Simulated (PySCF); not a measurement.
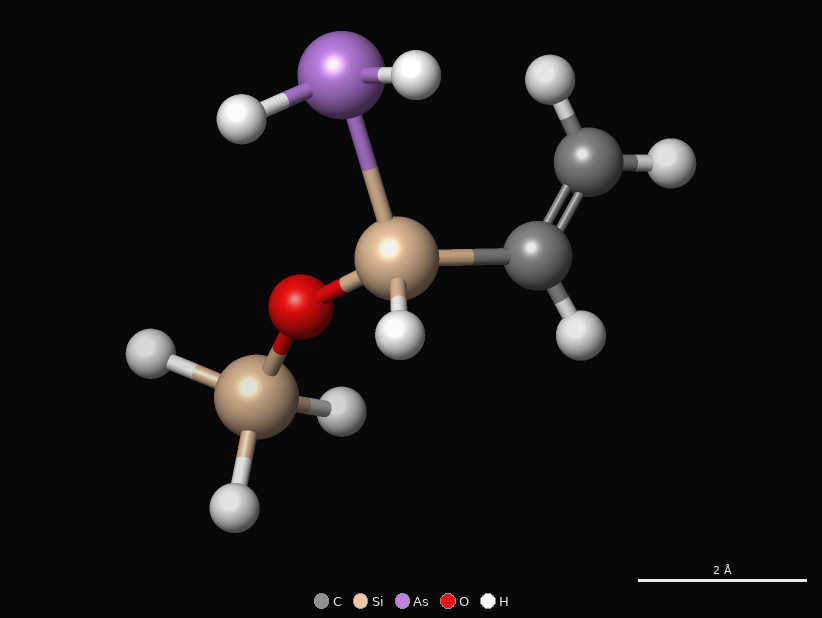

The picture shows a molecular structure as a ball-and-stick model. Double and triple bonds are drawn as two and three sticks.

The computed structure is the end point of a PBE0-D3(BJ)/def2-SVP optimisation. No frequency run is at hand to confirm it as a minimum.

**Count the atoms of each element.**

C2H9AsOSi2, 15 atoms: 2 carbon, 9 hydrogen, 1 arsenic, 1 oxygen and 2 silicon.

**Give a SMILES string for it.**

C=C[Si@@H]([AsH2])O[SiH3]

**Describe its rings.**

It has no ring.

**Count the bonded pairs by element.**

4 Si–H, 3 C–H, 2 O–Si, 2 As–H, 1 C–C, 1 C–Si, 1 As–Si.

**Give the symmetry (Schoenflies symbol).**

C1.

The PBE0-D3(BJ)/def2-SVP geometry optimisation behind this (15 atoms in its input) took 2 min of wall time on one thread (processor not recorded).
